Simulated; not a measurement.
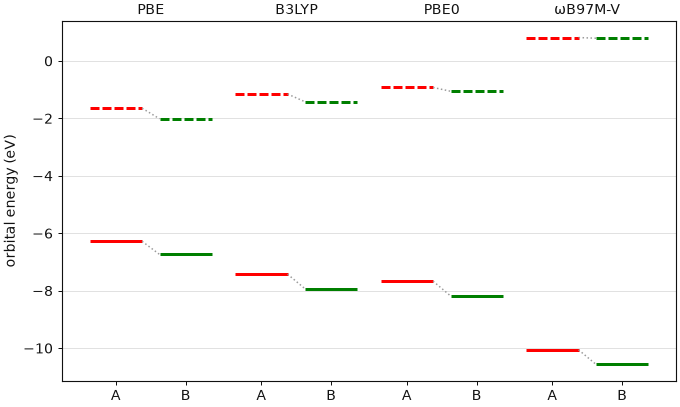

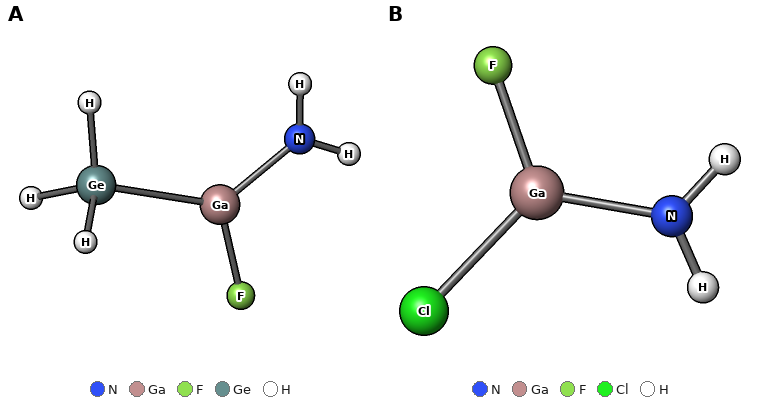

One change: A, GaGeNH₅F (SMILES [NH2][Ga]([F])[GeH3]), becomes B, GaNH₂ClF (SMILES [NH2][Ga]([F])[Cl]). GeH₃ on Ga is replaced by Cl. HOMO (solid) and LUMO (dashed) computed in def2-TZVPP at PBE0-D4/def2-TZVP geometries, both minima by their frequencies, gas phase. Empty levels above zero depend strongly on the basis.

What does the change do to HOMO and LUMO?

PBE: the HOMO falls by 0.46 eV, the LUMO falls by 0.37 eV, and the separation goes from 4.63 to 4.72 eV. B3LYP: the HOMO falls by 0.51 eV, the LUMO falls by 0.27 eV, and the separation goes from 6.27 to 6.51 eV. PBE0: the HOMO falls by 0.51 eV, the LUMO falls by 0.13 eV, and the separation goes from 6.75 to 7.13 eV. ωB97M-V: the HOMO falls by 0.51 eV, the LUMO falls by 0.02 eV, and the separation goes from 10.87 to 11.36 eV.

Do the functionals agree on the effect?

They agree on the direction for both levels; the HOMO shift lies between −0.51 and −0.46 eV and the LUMO shift between −0.37 and −0.02 eV, while the separations themselves differ by up to 6.6 eV between functionals.
